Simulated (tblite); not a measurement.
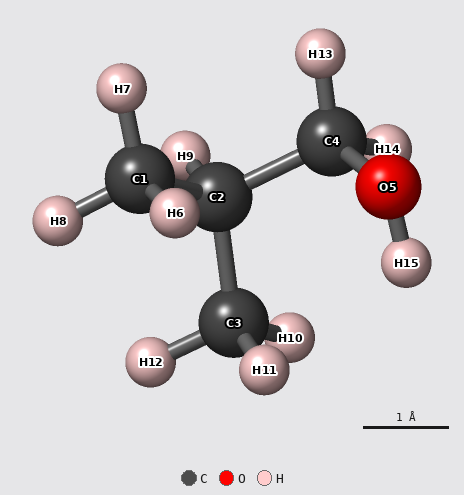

**Figure 1.** The structure as given in the input (ball-and-stick view, seen at a tilt; atoms are numbered from 1 in the order of the input).

C4H10O (charge +1): geometry relaxation

System: C4H10O, charge +1, multiplicity 2.
Method: GFN2-xTB geometry optimisation, gas phase (tblite 0.8.0).

The input:
```
{"job": {"kind": "relax", "xc": "GFN2-xTB", "basis": "xTB"}, "charge": 1, "multiplicity": 2}
C     -0.580500     1.417900    -0.003300
C     -0.201900     0.054900    -0.531000
C     -0.976300    -1.067500     0.174100
C      1.310400    -0.164000    -0.362800
O      1.743300    -0.124600     1.003100
H     -0.317500     1.535000     1.048900
H     -0.096100     2.229500    -0.577000
H     -1.671900     1.590200    -0.071900
H     -0.383800    -0.012500    -1.594700
H     -0.713300    -2.060600    -0.190700
H     -0.856300    -1.046000     1.257600
H     -2.081300    -0.945400    -0.007300
H      1.851300     0.614700    -0.860800
H      1.601700    -1.142500    -0.826400
H      1.350700    -0.846900     1.464500
```

The first line tells a small driver script what to run in tblite; the rest is the geometry in Å.

Machine: 1 CPU thread, shared host.

Command:
```bash
OMP_NUM_THREADS=1 python <driver script> task.json out
```

Log:
```
step      E/eV     max force
  0    -468.04369    2.925
  1    -468.27177    0.993
  2    -468.31817    0.454
  3    -468.33002    0.283
  4    -468.33755    0.255
  5    -468.34323    0.240
  6    -468.34839    0.222
  7    -468.35305    0.212
  8    -468.35741    0.180
  9    -468.36189    0.280
 10    -468.36663    0.255
 11    -468.37093    0.197
 12    -468.37503    0.201
 13    -468.37956    0.213
 14    -468.38429    0.270
 15    -468.38843    0.200
 16    -468.39150    0.111
 17    -468.39363    0.098
 18    -468.39534    0.112
 19    -468.39680    0.094
 20    -468.39787    0.071
 21    -468.39866    0.087
 22    -468.39934    0.105
 23    -468.40008    0.079
 24    -468.40091    0.071
 25    -468.40134    0.068
 26    -468.40199    0.054
 27    -468.40241    0.064
 28    -468.40272    0.057
 29    -468.40298    0.048
 30    -468.40337    0.050
 31    -468.40390    0.066
 32    -468.40440    0.056
 33    -468.40471    0.033
 34    -468.40489    0.027
 35    -468.40502    0.029
 36    -468.40512    0.025
 37    -468.40519    0.019
 38    -468.40526    0.023
 39    -468.40535    0.027
 40    -468.40547    0.027
 41    -468.40557    0.024
 42    -468.40566    0.027
 43    -468.40577    0.027
 44    -468.40592    0.032
 45    -468.40611    0.037
 46    -468.40628    0.028
 47    -468.40641    0.025
 48    -468.40649    0.024
 49    -468.40655    0.020
 50    -468.40659    0.013
 51    -468.40660    0.006
```

Trajectory as extended XYZ (Å, eV, eV/Å), 14 of the 52 frames kept, from step=0 to step=51:
```
15
Properties=species:S:1:pos:R:3:forces:R:3 step=0 energy=-468.04369
C    -0.5805    1.4179   -0.0033    0.3860   0.5340  -0.2980
C    -0.2019    0.0549   -0.5310   -1.9250  -0.5390   0.9470
C    -0.9763   -1.0675    0.1741   -0.5010   0.2270  -0.3060
C     1.3104   -0.1640   -0.3628    1.9850  -0.6150   1.9060
O     1.7433   -0.1246    1.0031   -0.4460   0.7340  -2.7960
H    -0.3175    1.5350    1.0489   -0.1410   0.0820   0.0040
H    -0.0961    2.2295   -0.5770   -0.1890  -0.3760   0.2570
H    -1.6719    1.5902   -0.0719    0.3430  -0.1960  -0.0310
H    -0.3838   -0.0125   -1.5947    0.0450  -0.0200  -0.5160
H    -0.7133   -2.0606   -0.1907    0.0100   0.1220  -0.0740
H    -0.8563   -1.0460    1.2576   -0.1210   0.0880  -0.0300
H    -2.0813   -0.9454   -0.0073    0.8880  -0.0750   0.0910
H     1.8513    0.6147   -0.8608    0.3800   0.6290  -0.2860
H     1.6017   -1.1425   -0.8264   -0.4360   0.3970   0.3220
H     1.3507   -0.8469    1.4645   -0.2790  -0.9930   0.8090
15
Properties=species:S:1:pos:R:3:forces:R:3 step=4 energy=-468.33755
C    -0.5706    1.4226   -0.0021    0.0260   0.0350   0.0000
C    -0.2687    0.0483   -0.5201    0.1640  -0.0150   0.0260
C    -0.9858   -1.0705    0.1791    0.0100   0.0600  -0.0310
C     1.3731   -0.1724   -0.3348   -0.1300   0.0700   0.0580
O     1.7159   -0.1216    0.9585   -0.0550   0.1330  -0.0210
H    -0.3251    1.5417    1.0512   -0.0220   0.0200   0.0540
H    -0.0966    2.2172   -0.5752    0.0420  -0.0890  -0.0160
H    -1.6529    1.5822   -0.0770   -0.0170   0.0160  -0.0560
H    -0.3775   -0.0147   -1.6049   -0.0150  -0.0180  -0.0570
H    -0.7137   -2.0526   -0.1975    0.0310  -0.0280  -0.0480
H    -0.8661   -1.0410    1.2584   -0.0540   0.0230   0.1070
H    -2.0567   -0.9497   -0.0086   -0.0390  -0.0590  -0.0410
H     1.8640    0.6420   -0.8691    0.0320   0.0840   0.0240
H     1.5718   -1.1370   -0.8162   -0.1770  -0.0860  -0.0360
H     1.3675   -0.8625    1.4805    0.2050  -0.1470   0.0370
15
Properties=species:S:1:pos:R:3:forces:R:3 step=8 energy=-468.35741
C    -0.5673    1.4233    0.0014   -0.0340   0.0020  -0.0330
C    -0.2621    0.0493   -0.5195   -0.1710   0.0330   0.0170
C    -0.9847   -1.0682    0.1814   -0.0220  -0.0250  -0.0130
C     1.3639   -0.1633   -0.3332   -0.0070  -0.0440   0.0290
O     1.6973   -0.1069    0.9629    0.0790  -0.0730   0.0410
H    -0.3333    1.5486    1.0594   -0.0240  -0.0070  -0.0720
H    -0.0820    2.2008   -0.5809    0.0560   0.0470   0.0170
H    -1.6485    1.5836   -0.0922    0.0000   0.0240  -0.0350
H    -0.3776   -0.0182   -1.6088   -0.0110   0.0220   0.1050
H    -0.7078   -2.0490   -0.2046    0.0290   0.0300   0.0790
H    -0.8826   -1.0349    1.2686   -0.0140  -0.0050  -0.1280
H    -2.0570   -0.9632   -0.0196    0.0250  -0.0020  -0.0360
H     1.8673    0.6575   -0.8605   -0.1070  -0.1340   0.0560
H     1.5242   -1.1410   -0.8149    0.0480   0.1170   0.0500
H     1.4286   -0.8863    1.4826    0.1530   0.0160  -0.0780
15
Properties=species:S:1:pos:R:3:forces:R:3 step=12 energy=-468.37503
C    -0.5728    1.4319   -0.0054   -0.0210   0.0470   0.0040
C    -0.2822    0.0569   -0.5113    0.0610  -0.0120  -0.0200
C    -0.9923   -1.0680    0.1768   -0.0470  -0.0070   0.0240
C     1.3433   -0.1640   -0.3135    0.0510  -0.0230   0.0120
O     1.7028   -0.1033    0.9735    0.0440  -0.0560   0.0090
H    -0.3487    1.5539    1.0523   -0.0400   0.0220   0.0340
H    -0.0541    2.1946   -0.5808   -0.0500   0.0420   0.0200
H    -1.6496    1.5976   -0.1188   -0.0330   0.1150  -0.0300
H    -0.3844   -0.0154   -1.5952   -0.0320   0.0280  -0.1010
H    -0.6909   -2.0443   -0.1935    0.0260  -0.0470  -0.0050
H    -0.9030   -1.0292    1.2579   -0.0120   0.0090   0.1170
H    -2.0593   -0.9795   -0.0433   -0.0850  -0.0140  -0.0510
H     1.8427    0.6473   -0.8426   -0.0560   0.1250  -0.1010
H     1.4923   -1.1280   -0.8046    0.1350  -0.1490   0.0090
H     1.5346   -0.9186    1.4706    0.0580  -0.0800   0.0800
15
Properties=species:S:1:pos:R:3:forces:R:3 step=16 energy=-468.39150
C    -0.5844    1.4453   -0.0114    0.0050  -0.0520   0.0200
C    -0.2959    0.0624   -0.5091    0.0600  -0.0030   0.0100
C    -1.0076   -1.0698    0.1785    0.0630   0.0510   0.0030
C     1.3419   -0.1769   -0.2997   -0.0040  -0.0610  -0.0750
O     1.7208   -0.1211    0.9843   -0.0840  -0.0160  -0.0610
H    -0.3743    1.5633    1.0502   -0.0640   0.0070   0.0200
H    -0.0436    2.2040   -0.5742   -0.0610  -0.0090   0.0110
H    -1.6558    1.6394   -0.1489    0.0390   0.0350  -0.0050
H    -0.3968   -0.0050   -1.5977    0.0260  -0.0060   0.0500
H    -0.6735   -2.0453   -0.1784   -0.0690   0.0660   0.0250
H    -0.9258   -1.0226    1.2643   -0.0810   0.0230  -0.0460
H    -2.0743   -0.9970   -0.0743    0.1020  -0.0300   0.0320
H     1.8004    0.6562   -0.8451   -0.0220  -0.0530   0.0700
H     1.5069   -1.1427   -0.7893    0.0530   0.0060  -0.0030
H     1.6406   -0.9585    1.4730    0.0370   0.0440  -0.0510
15
Properties=species:S:1:pos:R:3:forces:R:3 step=20 energy=-468.39787
C    -0.5887    1.4460   -0.0103   -0.0160   0.0390   0.0070
C    -0.2924    0.0659   -0.5050   -0.0150   0.0060   0.0130
C    -1.0045   -1.0630    0.1801   -0.0280  -0.0280   0.0200
C     1.3374   -0.1913   -0.3032    0.0030  -0.0020   0.0130
O     1.7126   -0.1267    0.9814   -0.0340  -0.0140   0.0470
H    -0.3973    1.5677    1.0543   -0.0290  -0.0140   0.0190
H    -0.0472    2.2051   -0.5697    0.0290   0.0150   0.0110
H    -1.6527    1.6599   -0.1630   -0.0320  -0.0430   0.0020
H    -0.3959   -0.0022   -1.5920    0.0330   0.0010  -0.0100
H    -0.6743   -2.0386   -0.1694    0.0470  -0.0400   0.0080
H    -0.9497   -1.0135    1.2645   -0.0040   0.0380   0.0480
H    -2.0661   -1.0071   -0.0839   -0.0340   0.0560  -0.0270
H     1.7831    0.6532   -0.8369    0.0440  -0.0220  -0.0380
H     1.5200   -1.1529   -0.7887    0.0280  -0.0220  -0.0560
H     1.6942   -0.9706    1.4641    0.0100   0.0310  -0.0560
15
Properties=species:S:1:pos:R:3:forces:R:3 step=24 energy=-468.40091
C    -0.5937    1.4501   -0.0089   -0.0090  -0.0400  -0.0060
C    -0.2924    0.0680   -0.5004    0.0100  -0.0020  -0.0060
C    -1.0075   -1.0629    0.1842    0.0040   0.0360  -0.0080
C     1.3364   -0.1993   -0.3049    0.0070   0.0160  -0.0290
O     1.7011   -0.1277    0.9832    0.0060   0.0040  -0.0300
H    -0.4155    1.5675    1.0594   -0.0210   0.0000  -0.0180
H    -0.0433    2.2079   -0.5637   -0.0100  -0.0120   0.0440
H    -1.6577    1.6611   -0.1699    0.0000  -0.0240  -0.0010
H    -0.3887   -0.0006   -1.5891    0.0070   0.0030   0.0110
H    -0.6670   -2.0396   -0.1603   -0.0100   0.0390   0.0580
H    -0.9635   -1.0018    1.2707   -0.0090  -0.0010  -0.0300
H    -2.0668   -1.0015   -0.0936    0.0120   0.0070  -0.0040
H     1.7832    0.6450   -0.8394    0.0190  -0.0040  -0.0330
H     1.5302   -1.1579   -0.7967   -0.0070   0.0250   0.0260
H     1.7235   -0.9763    1.4516    0.0010  -0.0480   0.0260
15
Properties=species:S:1:pos:R:3:forces:R:3 step=27 energy=-468.40241
C    -0.5983    1.4474   -0.0082   -0.0010   0.0060   0.0060
C    -0.2873    0.0678   -0.4986   -0.0270   0.0290  -0.0110
C    -1.0091   -1.0578    0.1863    0.0140   0.0170  -0.0080
C     1.3384   -0.2019   -0.3110   -0.0050   0.0120   0.0140
O     1.6940   -0.1311    0.9803    0.0610  -0.0060   0.0190
H    -0.4303    1.5665    1.0617   -0.0170  -0.0210  -0.0030
H    -0.0438    2.2088   -0.5529   -0.0120  -0.0050   0.0140
H    -1.6624    1.6568   -0.1730    0.0200  -0.0280  -0.0120
H    -0.3822    0.0008   -1.5876   -0.0020  -0.0050  -0.0040
H    -0.6642   -2.0355   -0.1461   -0.0150  -0.0030   0.0220
H    -0.9728   -0.9936    1.2724   -0.0160   0.0230  -0.0100
H    -2.0662   -0.9948   -0.0996    0.0190  -0.0090  -0.0020
H     1.7883    0.6394   -0.8478    0.0090   0.0190  -0.0080
H     1.5387   -1.1587   -0.7995   -0.0170  -0.0260  -0.0060
H     1.7356   -0.9821    1.4458   -0.0110  -0.0040  -0.0120
15
Properties=species:S:1:pos:R:3:forces:R:3 step=31 energy=-468.40390
C    -0.6019    1.4467   -0.0064    0.0100  -0.0070   0.0000
C    -0.2868    0.0716   -0.5000    0.0450  -0.0470   0.0130
C    -1.0092   -1.0507    0.1867   -0.0150  -0.0270   0.0200
C     1.3414   -0.2007   -0.3109    0.0240  -0.0210  -0.0120
O     1.7067   -0.1358    0.9791    0.0100   0.0110  -0.0560
H    -0.4464    1.5597    1.0648   -0.0030  -0.0130   0.0300
H    -0.0442    2.2104   -0.5413    0.0000   0.0390  -0.0080
H    -1.6645    1.6472   -0.1817   -0.0210   0.0180  -0.0190
H    -0.3793    0.0015   -1.5888   -0.0010   0.0090  -0.0030
H    -0.6640   -2.0331   -0.1287    0.0110  -0.0130  -0.0160
H    -0.9846   -0.9789    1.2719    0.0000   0.0420   0.0230
H    -2.0633   -0.9933   -0.1077   -0.0140  -0.0060  -0.0180
H     1.7921    0.6388   -0.8537   -0.0130  -0.0190   0.0450
H     1.5347   -1.1610   -0.7995   -0.0210   0.0280   0.0020
H     1.7476   -0.9903    1.4383   -0.0130   0.0080  -0.0020
15
Properties=species:S:1:pos:R:3:forces:R:3 step=35 energy=-468.40502
C    -0.6037    1.4446   -0.0041   -0.0020  -0.0020   0.0000
C    -0.2813    0.0700   -0.4993   -0.0200   0.0110   0.0050
C    -1.0099   -1.0481    0.1901    0.0010   0.0020  -0.0030
C     1.3458   -0.2032   -0.3146   -0.0150   0.0050  -0.0040
O     1.7182   -0.1388    0.9720    0.0020  -0.0040   0.0080
H    -0.4612    1.5514    1.0707    0.0030  -0.0020  -0.0140
H    -0.0475    2.2170   -0.5309    0.0000  -0.0110   0.0180
H    -1.6667    1.6413   -0.1905    0.0180   0.0100  -0.0080
H    -0.3753    0.0029   -1.5887    0.0020  -0.0030   0.0160
H    -0.6631   -2.0334   -0.1157    0.0110  -0.0010   0.0140
H    -0.9948   -0.9600    1.2749    0.0020  -0.0010  -0.0030
H    -2.0613   -0.9920   -0.1160    0.0010  -0.0100  -0.0060
H     1.7956    0.6365   -0.8539    0.0070   0.0140  -0.0110
H     1.5330   -1.1629   -0.8032   -0.0020  -0.0090  -0.0270
H     1.7508   -0.9933    1.4314   -0.0070   0.0030   0.0170
15
Properties=species:S:1:pos:R:3:forces:R:3 step=39 energy=-468.40535
C    -0.6044    1.4436   -0.0031    0.0030   0.0070   0.0040
C    -0.2822    0.0702   -0.4981    0.0150  -0.0070  -0.0060
C    -1.0105   -1.0474    0.1911    0.0040  -0.0020   0.0050
C     1.3460   -0.2031   -0.3167    0.0120  -0.0050  -0.0010
O     1.7223   -0.1409    0.9694   -0.0100   0.0000  -0.0100
H    -0.4653    1.5482    1.0713   -0.0050   0.0010   0.0210
H    -0.0467    2.2174   -0.5243    0.0250   0.0040  -0.0080
H    -1.6650    1.6422   -0.1960   -0.0130   0.0110  -0.0020
H    -0.3745    0.0026   -1.5867   -0.0100  -0.0020  -0.0170
H    -0.6598   -2.0334   -0.1082    0.0080   0.0020   0.0080
H    -0.9979   -0.9539    1.2753   -0.0100  -0.0060   0.0040
H    -2.0606   -0.9950   -0.1205    0.0060  -0.0130   0.0030
H     1.7970    0.6378   -0.8553   -0.0120  -0.0130   0.0050
H     1.5299   -1.1628   -0.8094   -0.0010   0.0200   0.0010
H     1.7501   -0.9936    1.4332   -0.0110   0.0040  -0.0060
15
Properties=species:S:1:pos:R:3:forces:R:3 step=43 energy=-468.40577
C    -0.6042    1.4446   -0.0011    0.0090  -0.0060  -0.0080
C    -0.2822    0.0704   -0.4977   -0.0170   0.0020   0.0030
C    -1.0095   -1.0472    0.1935    0.0020  -0.0040   0.0020
C     1.3460   -0.2039   -0.3196   -0.0170   0.0130  -0.0020
O     1.7231   -0.1430    0.9657    0.0020   0.0120   0.0040
H    -0.4715    1.5456    1.0756   -0.0120   0.0000  -0.0190
H    -0.0386    2.2169   -0.5178    0.0060  -0.0070   0.0100
H    -1.6632    1.6487   -0.2030    0.0230   0.0000   0.0080
H    -0.3764    0.0016   -1.5869   -0.0100   0.0090   0.0090
H    -0.6522   -2.0333   -0.0972    0.0110  -0.0040  -0.0020
H    -1.0049   -0.9494    1.2772   -0.0040   0.0050   0.0060
H    -2.0577   -1.0037   -0.1252    0.0020  -0.0050  -0.0010
H     1.7955    0.6375   -0.8564    0.0060   0.0150  -0.0100
H     1.5276   -1.1597   -0.8189    0.0100  -0.0150   0.0190
H     1.7466   -0.9931    1.4341   -0.0130  -0.0150  -0.0190
15
Properties=species:S:1:pos:R:3:forces:R:3 step=47 energy=-468.40641
C    -0.6006    1.4440    0.0006   -0.0080   0.0030   0.0110
C    -0.2846    0.0695   -0.4972    0.0100   0.0030   0.0100
C    -1.0071   -1.0485    0.1986   -0.0060   0.0010  -0.0050
C     1.3449   -0.2008   -0.3260    0.0130   0.0030   0.0010
O     1.7252   -0.1436    0.9588   -0.0110  -0.0110   0.0090
H    -0.4840    1.5405    1.0788    0.0150  -0.0040   0.0070
H    -0.0230    2.2149   -0.5047   -0.0030  -0.0100   0.0020
H    -1.6553    1.6575   -0.2109   -0.0040   0.0030  -0.0210
H    -0.3838    0.0025   -1.5863   -0.0050  -0.0050   0.0170
H    -0.6370   -2.0339   -0.0798   -0.0010   0.0060   0.0020
H    -1.0158   -0.9407    1.2819    0.0110   0.0060  -0.0140
H    -2.0521   -1.0190   -0.1317   -0.0060  -0.0080  -0.0030
H     1.7958    0.6405   -0.8619   -0.0010   0.0070  -0.0050
H     1.5275   -1.1567   -0.8257   -0.0040  -0.0050   0.0110
H     1.7284   -0.9943    1.4277   -0.0010   0.0110  -0.0220
15
Properties=species:S:1:pos:R:3:forces:R:3 step=51 energy=-468.40660
C    -0.6009    1.4443    0.0023    0.0010  -0.0010   0.0020
C    -0.2850    0.0698   -0.4953   -0.0040  -0.0010  -0.0030
C    -1.0074   -1.0483    0.1996    0.0010   0.0000   0.0010
C     1.3448   -0.1999   -0.3272   -0.0030   0.0000   0.0010
O     1.7246   -0.1441    0.9578    0.0000   0.0060  -0.0010
H    -0.4880    1.5389    1.0810    0.0020   0.0020   0.0050
H    -0.0177    2.2129   -0.4999   -0.0020   0.0020   0.0030
H    -1.6532    1.6615   -0.2182    0.0010   0.0000  -0.0050
H    -0.3865    0.0024   -1.5836    0.0010  -0.0010  -0.0050
H    -0.6318   -2.0330   -0.0734   -0.0020  -0.0010  -0.0010
H    -1.0198   -0.9360    1.2819    0.0030   0.0000   0.0030
H    -2.0510   -1.0255   -0.1359    0.0000  -0.0010   0.0000
H     1.7947    0.6420   -0.8634    0.0000  -0.0040  -0.0010
H     1.5255   -1.1566   -0.8259    0.0040   0.0030   0.0000
H     1.7301   -0.9966    1.4224   -0.0010  -0.0050   0.0010
```

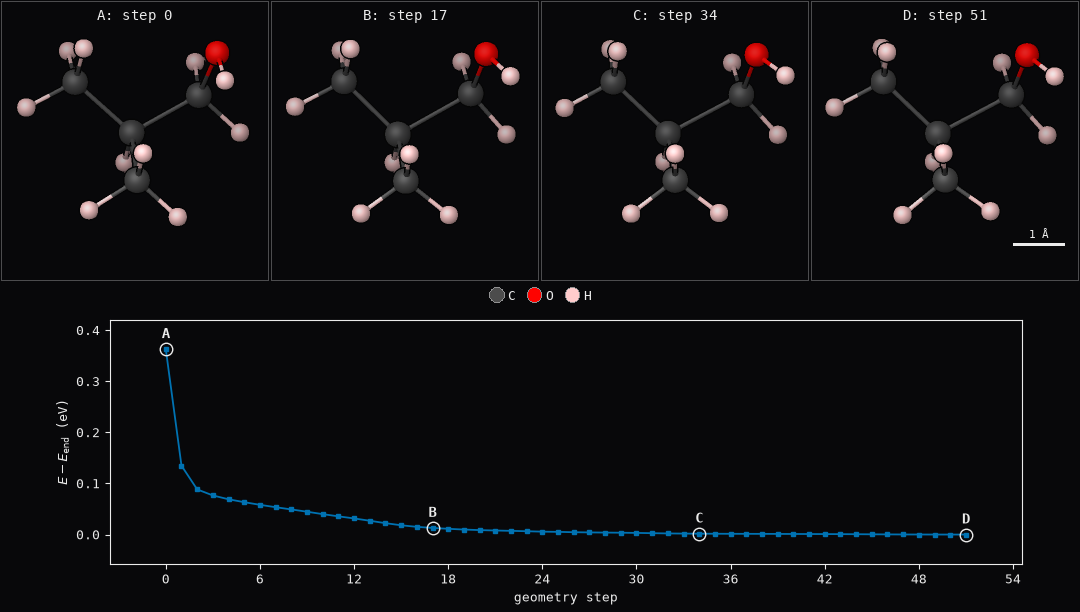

**Figure 2.** Frames of the relaxation (ball-and-stick view, seen at a tilt) above the curves, on which the letters mark them (steps are counted from 0).

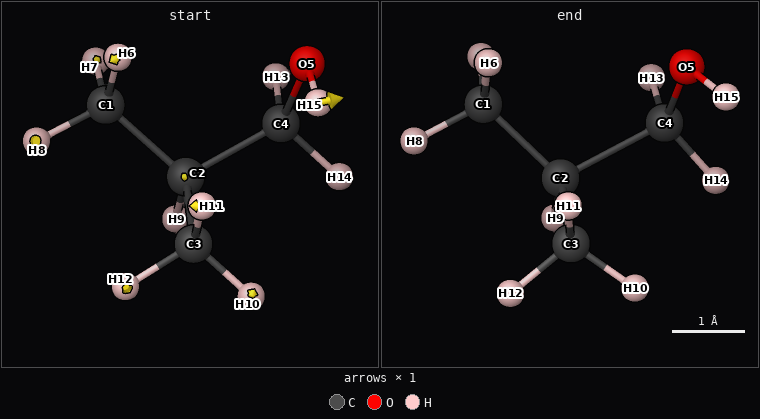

**Figure 3.** Before (left) and after (right) the relaxation, at one scale (ball-and-stick view, seen at a tilt). The yellow arrows give the displacements, at true length. After 51 geometry steps the energy has fallen by 0.363 eV. Largest force component: 2.8 eV/Å at the start, 0.006 eV/Å at the end. The atom that moves furthest after the best rigid fit is H15 (0.41 Å). By element the largest moves are H 0.41 Å, C 0.09 Å, O 0.05 Å. Among the contacts that change: C2–C4 1.537 → 1.660 Å, C4–O5 1.433 → 1.341 Å, C2–C3 1.535 → 1.502 Å, C3–H12 1.126 → 1.096 Å. Among the angles that change: C2–C4–H13 110.0° → 103.2°, C4–O5–H15 108.6° → 115.1°, O5–C4–H14 109.8° → 115.2°. (Atoms are counted from 1 in the order of the input.)

Key numbers:

| quantity | value |
| --- | --- |
| outcome | converged |
| total energy | −468.4066 eV |
| peak memory | 0.32 GiB |

The GFN2-xTB geometry optimisation behind this (15 atoms in its input) took 0.31 s of wall time on one thread of Arm Neoverse N1. The machine was shared with other jobs, which can slow a run.
